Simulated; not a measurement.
Geometry relaxation, with input and output: GeN$_{2}$H$_{3}$

GeN$_{2}$H$_{3}$, multiplicity 2, computed with PBE0/def2-SVP, UKS.

Figures and captions count atoms from 1; the log counts them from 0 in places.

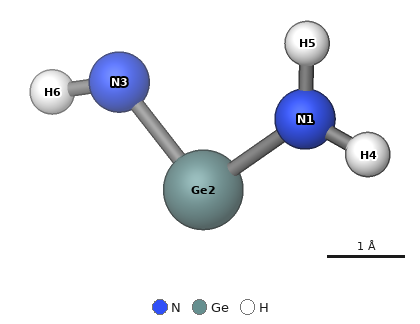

*The input geometry (ball-and-stick view, seen at a tilt; atoms are numbered from 1 in the order of the input). Sticks mark near contacts.*

Bond lengths as drawn: Ge–N 1.83 Å and H–N 1.01 Å.

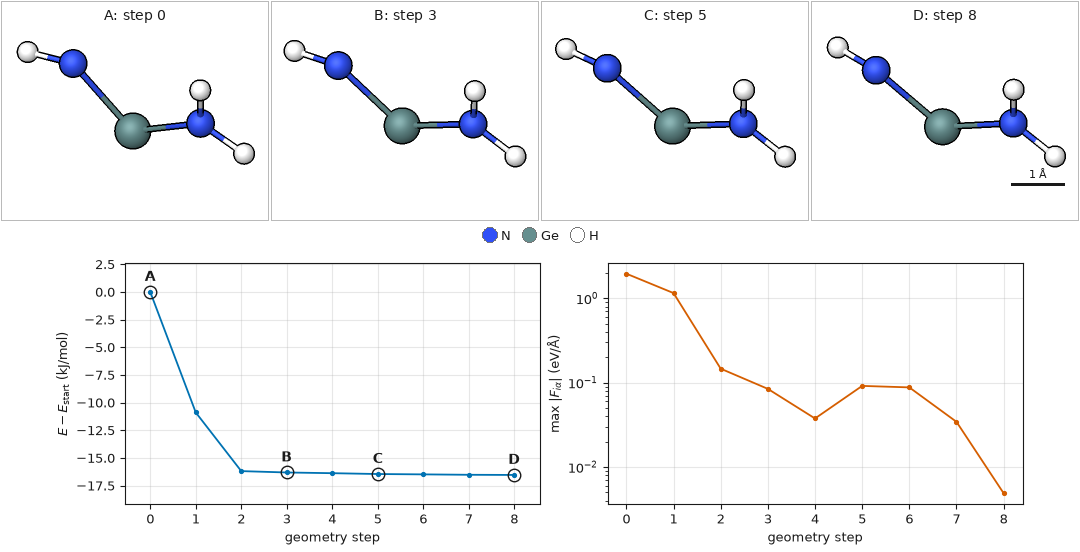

*Frames of the relaxation (ball-and-stick view, seen at a tilt) above the curves, on which the letters mark them (the first geometry is step 0 here and step 1 in the log).*

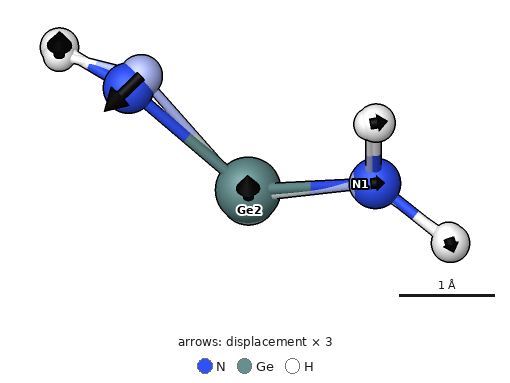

*Start (faint) and end (solid) with the displacements as black arrows, magnified 3 times (ball-and-stick view, seen at a tilt). The two geometries are laid on each other by the best rigid fit.*

The largest move after the best rigid fit is that of N3, 0.18 Å. By element the largest moves are N 0.18 Å, H 0.12 Å, Ge 0.11 Å. Among the contacts that change: Ge2–N3 1.827 → 1.755 Å, N1–Ge2 1.827 → 1.809 Å, N3–H6 1.006 → 1.021 Å, N1–H4 1.006 → 1.012 Å. Among the angles that change: N1–Ge2–N3 97.3° → 106.4°, Ge2–N3–H6 120.9° → 125.5°, Ge2–N1–H5 126.9° → 123.5°. Over 8 geometry steps the energy falls by 16.5 kJ/mol. Largest force component: 2 eV/Å at the start, 0.0049 eV/Å at the end. (Atoms are counted from 1 in the order of the input.)

These pictures come from the run below.

Input file
```yaml
crystal:
  periodic: [false, false, false]
  atoms:
    - {symbol: N, position_ang: [-1.179700, 0.092100, -0.683900]}
    - {symbol: Ge, position_ang: [-0.069700, -1.237600, -0.102500]}
    - {symbol: N, position_ang: [1.194700, -0.165000, 0.665000]}
    - {symbol: H, position_ang: [-2.029900, -0.124000, -1.176400]}
    - {symbol: H, position_ang: [-1.047800, 1.084700, -0.566600]}
    - {symbol: H, position_ang: [2.002000, -0.560700, 1.116500]}
basis:
  gaussian: {orbitals: def2-SVP}
magnetization: {spin_polarized: true, initial_magnetization: 1}
hamiltonian: {xc: {name: PBE0}}
relax: {}
```

Launched with:
```bash
dft run molecule.yaml --threads 1 --pin off --max-ram 3480MiB --events-out events.jsonl --progress --plain --runs-dir runs
```

Log
```
The last accepted step is kept in runs//last_step.txt (removed where the run ends without a failure and the disk answers)
Functional definition: PBE0
  name "PBE0"
  parameter a = 0.25
  parameter kappa = 0.804
  parameter beta = 0.06672455060314922
  exchange = (1 - a)*pbe_x(kappa = kappa, mu = beta*pi^2/3) + a*exact_x
  correlation = pbe_c(beta = beta)
819 factors; integrals over basis functions are off by at most 3.9e-4 eV
mean field evaluation 1: about -59510.9104 eV, gradient 5.5e1 eV
mean field evaluation 2: about -59432.4755 eV, gradient 1.1e2 eV
mean field evaluation 4: about -59524.5858 eV, gradient 1.2e1 eV
mean field evaluation 8: about -59525.3917 eV, gradient 2.2e-1 eV
mean field evaluation 16: about -59525.4045 eV, gradient 3.7e-3 eV
mean field evaluation 32: about -59525.4045 eV, gradient 1.8e-5 eV
mean field -59525.40454328 eV, -2187.5182691972 hartree, gradient 4.2e-7 eV, S^2 0.765661; 2 other end points of the search recorded, 0 dependent functions left out
the calculation of the forces begins
reference -59525.40456546 eV, -2187.5182700123 hartree; 25, 24 occupied and 50, 51 virtual orbitals, 819 factors
relax step   1: F+E_penalty+E_count = -59525.40454328 eV  Δ(F+E_penalty+E_count) = +0.000e0 eV  max|allowed force component| = 1.962e0 eV/Å  Δτ_max = 0.0000 Å  (134 SCF iters, accepted)
these checks for a lower state are left out or cut short: starts, cluster_reference, orbital_swaps, neighbouring_geometries, increment
819 factors; integrals over basis functions are off by at most 4.1e-4 eV
mean field -59525.51734844 eV, -2187.5224147105 hartree, gradient 1.5e-5 eV, S^2 0.764416; 0 other end points of the search recorded, 0 dependent functions left out
the calculation of the forces begins
reference -59525.51737072 eV, -2187.5224155290 hartree; 25, 24 occupied and 50, 51 virtual orbitals, 819 factors
relax step   2: F+E_penalty+E_count = -59525.51734844 eV  Δ(F+E_penalty+E_count) = -1.128e-1 eV  max|allowed force component| = 1.156e0 eV/Å  Δτ_max = 0.1523 Å  (56 SCF iters, accepted)
these checks for a lower state are left out or cut short: starts, cluster_reference, orbital_swaps, neighbouring_geometries, increment
819 factors; integrals over basis functions are off by at most 4.1e-4 eV
mean field -59525.57224355 eV, -2187.5244320685 hartree, gradient 1.0e-5 eV, S^2 0.763169; 0 other end points of the search recorded, 0 dependent functions left out
the calculation of the forces begins
reference -59525.57226572 eV, -2187.5244328830 hartree; 25, 24 occupied and 50, 51 virtual orbitals, 819 factors
relax step   3: F+E_penalty+E_count = -59525.57224355 eV  Δ(F+E_penalty+E_count) = -5.490e-2 eV  max|allowed force component| = 1.466e-1 eV/Å  Δτ_max = 0.0550 Å  (43 SCF iters, accepted)
these checks for a lower state are left out or cut short: starts, cluster_reference, orbital_swaps, neighbouring_geometries, increment
819 factors; integrals over basis functions are off by at most 4.1e-4 eV
mean field evaluation 64: about -59525.5735 eV, gradient 9.2e-5 eV
mean field -59525.57352565 eV, -2187.5244791846 hartree, gradient 1.1e-5 eV, S^2 0.763071; 0 other end points of the search recorded, 0 dependent functions left out
the calculation of the forces begins
reference -59525.57354779 eV, -2187.5244799983 hartree; 25, 24 occupied and 50, 51 virtual orbitals, 819 factors
relax step   4: F+E_penalty+E_count = -59525.57352565 eV  Δ(F+E_penalty+E_count) = -1.282e-3 eV  max|allowed force component| = 8.449e-2 eV/Å  Δτ_max = 0.0122 Å  (45 SCF iters, accepted)
these checks for a lower state are left out or cut short: starts, cluster_reference, orbital_swaps, neighbouring_geometries, increment
819 factors; integrals over basis functions are off by at most 4.0e-4 eV
mean field -59525.57418721 eV, -2187.5245034965 hartree, gradient 1.8e-5 eV, S^2 0.763127; 0 other end points of the search recorded, 0 dependent functions left out
the calculation of the forces begins
reference -59525.57420935 eV, -2187.5245043103 hartree; 25, 24 occupied and 50, 51 virtual orbitals, 819 factors
relax step   5: F+E_penalty+E_count = -59525.57418721 eV  Δ(F+E_penalty+E_count) = -6.616e-4 eV  max|allowed force component| = 3.764e-2 eV/Å  Δτ_max = 0.0166 Å  (42 SCF iters, accepted)
these checks for a lower state are left out or cut short: starts, cluster_reference, orbital_swaps, neighbouring_geometries, increment
819 factors; integrals over basis functions are off by at most 4.0e-4 eV
mean field -59525.57497402 eV, -2187.5245324114 hartree, gradient 2.6e-5 eV, S^2 0.763432; 0 other end points of the search recorded, 0 dependent functions left out
the calculation of the forces begins
reference -59525.57499624 eV, -2187.5245332278 hartree; 25, 24 occupied and 50, 51 virtual orbitals, 819 factors
relax step   6: F+E_penalty+E_count = -59525.57497402 eV  Δ(F+E_penalty+E_count) = -7.868e-4 eV  max|allowed force component| = 9.162e-2 eV/Å  Δτ_max = 0.0437 Å  (42 SCF iters, accepted)
these checks for a lower state are left out or cut short: starts, cluster_reference, orbital_swaps, neighbouring_geometries, increment
819 factors; integrals over basis functions are off by at most 4.0e-4 eV
mean field -59525.57530379 eV, -2187.5245445302 hartree, gradient 1.5e-5 eV, S^2 0.763702; 0 other end points of the search recorded, 0 dependent functions left out
the calculation of the forces begins
reference -59525.57532606 eV, -2187.5245453486 hartree; 25, 24 occupied and 50, 51 virtual orbitals, 819 factors
relax step   7: F+E_penalty+E_count = -59525.57530379 eV  Δ(F+E_penalty+E_count) = -3.298e-4 eV  max|allowed force component| = 8.797e-2 eV/Å  Δτ_max = 0.0220 Å  (44 SCF iters, accepted)
these checks for a lower state are left out or cut short: starts, cluster_reference, orbital_swaps, neighbouring_geometries, increment
819 factors; integrals over basis functions are off by at most 4.0e-4 eV
mean field -59525.57568522 eV, -2187.5245585474 hartree, gradient 1.6e-5 eV, S^2 0.763966; 0 other end points of the search recorded, 0 dependent functions left out
the calculation of the forces begins
reference -59525.57570752 eV, -2187.5245593671 hartree; 25, 24 occupied and 50, 51 virtual orbitals, 819 factors
relax step   8: F+E_penalty+E_count = -59525.57568522 eV  Δ(F+E_penalty+E_count) = -3.814e-4 eV  max|allowed force component| = 3.437e-2 eV/Å  Δτ_max = 0.0131 Å  (47 SCF iters, accepted)
these checks for a lower state are left out or cut short: starts, cluster_reference, orbital_swaps, neighbouring_geometries, increment
819 factors; integrals over basis functions are off by at most 4.0e-4 eV
mean field evaluation 96: about -59525.5643 eV, gradient 4.5e-3 eV
mean field -59525.57583680 eV, -2187.5245641180 hartree, gradient 1.3e-5 eV, S^2 0.764069; 0 other end points of the search recorded, 0 dependent functions left out
the calculation of the forces begins
reference -59525.57585913 eV, -2187.5245649387 hartree; 25, 24 occupied and 50, 51 virtual orbitals, 819 factors
relax step   9: F+E_penalty+E_count = -59525.57583680 eV  Δ(F+E_penalty+E_count) = -1.516e-4 eV  max|allowed force component| = 4.885e-3 eV/Å  Δτ_max = 0.0138 Å  (44 SCF iters, accepted)
819 factors; integrals over basis functions are off by at most 4.0e-4 eV
mean field evaluation 128: about -59525.5758 eV, gradient 2.4e-5 eV
mean field -59525.57583680 eV, -2187.5245641180 hartree, gradient 1.3e-5 eV, S^2 0.764069; 3 other end points of the search recorded, 0 dependent functions left out
the calculation of the forces begins
reference -59525.57585913 eV, -2187.5245649387 hartree; 25, 24 occupied and 50, 51 virtual orbitals, 819 factors
Total energy: -59525.57585913 eV, -2187.5245649387 hartree
Atom 0 at    -1.230976     0.098873    -0.682189 Å, force     0.004885    -0.000938     0.003273 eV/Å
Atom 1 at    -0.053194    -1.131559    -0.073935 Å, force     0.000950    -0.003526     0.000207 eV/Å
Atom 2 at     1.320587    -0.236253     0.552072 Å, force    -0.002061     0.003515    -0.001752 eV/Å
Atom 3 at    -2.050806    -0.153758    -1.218504 Å, force     0.003067     0.000763     0.002222 eV/Å
Atom 4 at    -1.110464     1.098142    -0.559702 Å, force    -0.003816     0.002508    -0.002870 eV/Å
Atom 5 at     1.994453    -0.585945     1.234359 Å, force    -0.003026    -0.002321    -0.001080 eV/Å
Dipole moment:    -0.289769     0.016236    -0.011684 e Å
```

Trajectory as extended XYZ (Å, eV, eV/Å), 9 frames, from step=1 to step=9
```
6
Properties=species:S:1:pos:R:3:forces:R:3 step=1 energy=-59525.40454
N    -1.1797    0.0921   -0.6839   -0.1557  -0.8074  -0.1198
Ge   -0.0697   -1.2376   -0.1025    0.6828   1.9623   0.4711
N     1.1947   -0.1650    0.6650   -1.2523  -1.3363  -0.7976
H    -2.0299   -0.1240   -1.1764   -0.2936  -0.0429  -0.1723
H    -1.0478    1.0847   -0.5666    0.2357   0.1821   0.1488
H     2.0020   -0.5607    1.1165    0.7831   0.0422   0.4698
6
Properties=species:S:1:pos:R:3:forces:R:3 step=2 energy=-59525.51735
N    -1.2468    0.1114   -0.7232    0.2392  -0.1418   0.1329
Ge   -0.0452   -1.1056   -0.0879    0.7856   0.7448   0.4798
N     1.3134   -0.2173    0.7052   -1.1558  -0.5705  -0.6984
H    -2.0930   -0.1651   -1.2074    0.0819  -0.0685   0.0294
H    -1.1587    1.1161   -0.6260    0.0550   0.0465   0.0458
H     2.0998   -0.6501    1.1915   -0.0059  -0.0106   0.0104
6
Properties=species:S:1:pos:R:3:forces:R:3 step=3 energy=-59525.57224
N    -1.2265    0.1060   -0.7075   -0.1405   0.0494  -0.0762
Ge   -0.0401   -1.1021   -0.0752    0.1000   0.0547   0.0606
N     1.2786   -0.2210    0.6628    0.0249  -0.1466   0.0149
H    -2.0660   -0.1702   -1.2039    0.0870  -0.0148   0.0426
H    -1.1359    1.1111   -0.6036    0.0529  -0.0294   0.0346
H     2.0595   -0.6344    1.1795   -0.1243   0.0866  -0.0765
6
Properties=species:S:1:pos:R:3:forces:R:3 step=4 energy=-59525.57353
N    -1.2261    0.1053   -0.7050   -0.0845   0.0320  -0.0439
Ge   -0.0417   -1.1041   -0.0710   -0.0108  -0.0015  -0.0064
N     1.2789   -0.2230    0.6508    0.0654  -0.0408   0.0330
H    -2.0610   -0.1694   -1.2072    0.0336  -0.0165   0.0162
H    -1.1321    1.1094   -0.5964    0.0416  -0.0188   0.0254
H     2.0517   -0.6288    1.1807   -0.0453   0.0456  -0.0244
6
Properties=species:S:1:pos:R:3:forces:R:3 step=5 energy=-59525.57419
N    -1.2270    0.1045   -0.7033   -0.0199   0.0167  -0.0068
Ge   -0.0437   -1.1074   -0.0711   -0.0376  -0.0234  -0.0194
N     1.2840   -0.2254    0.6352    0.0374   0.0129   0.0099
H    -2.0597   -0.1676   -1.2085   -0.0051  -0.0118  -0.0073
H    -1.1269    1.1070   -0.5890    0.0198  -0.0055   0.0138
H     2.0429   -0.6215    1.1888    0.0056   0.0112   0.0099
6
Properties=species:S:1:pos:R:3:forces:R:3 step=6 energy=-59525.57497
N    -1.2304    0.1022   -0.6963    0.0579  -0.0131   0.0411
Ge   -0.0523   -1.1173   -0.0669   -0.0477  -0.0437  -0.0298
N     1.2991   -0.2313    0.5945    0.0916   0.0203   0.0526
H    -2.0543   -0.1621   -1.2188   -0.0302   0.0132  -0.0149
H    -1.1172    1.1016   -0.5693   -0.0223   0.0053  -0.0179
H     2.0248   -0.6037    1.2088   -0.0493   0.0179  -0.0310
6
Properties=species:S:1:pos:R:3:forces:R:3 step=7 energy=-59525.57530
N    -1.2305    0.1009   -0.6928    0.0538  -0.0169   0.0341
Ge   -0.0508   -1.1229   -0.0745   -0.0364  -0.0398  -0.0119
N     1.3083   -0.2336    0.5756    0.0880   0.0088   0.0606
H    -2.0570   -0.1590   -1.2143   -0.0104   0.0197  -0.0113
H    -1.1112    1.0996   -0.5657   -0.0315   0.0064  -0.0166
H     2.0108   -0.5955    1.2237   -0.0633   0.0218  -0.0549
6
Properties=species:S:1:pos:R:3:forces:R:3 step=8 energy=-59525.57569
N    -1.2312    0.0994   -0.6859    0.0205  -0.0195   0.0151
Ge   -0.0541   -1.1295   -0.0723    0.0153   0.0166   0.0041
N     1.3136   -0.2332    0.5636    0.0138  -0.0289   0.0134
H    -2.0521   -0.1553   -1.2194    0.0009   0.0126   0.0018
H    -1.1100    1.0982   -0.5611   -0.0161   0.0045  -0.0104
H     2.0034   -0.5901    1.2271   -0.0344   0.0147  -0.0240
6
Properties=species:S:1:pos:R:3:forces:R:3 step=9 energy=-59525.57584
N    -1.2310    0.0989   -0.6822    0.0049  -0.0009   0.0033
Ge   -0.0532   -1.1316   -0.0739    0.0009  -0.0035   0.0002
N     1.3206   -0.2363    0.5521   -0.0021   0.0035  -0.0018
H    -2.0508   -0.1538   -1.2185    0.0031   0.0008   0.0022
H    -1.1105    1.0981   -0.5597   -0.0038   0.0025  -0.0029
H     1.9945   -0.5859    1.2344   -0.0030  -0.0023  -0.0011
```

Results in brief

```tsv
quantity	value
outcome	converged
total energy	−2187.524565 hartree
basis functions	75
largest force	0.006 eV/Å
⟨S²⟩	0.764
SCF solution under orbital rotations	stable
dipole moment	1.40 D
hardware	1 thread of Arm Neoverse V1, 24 GiB of memory available, shared host
wall time	55 s
peak memory	0.21 GiB
```
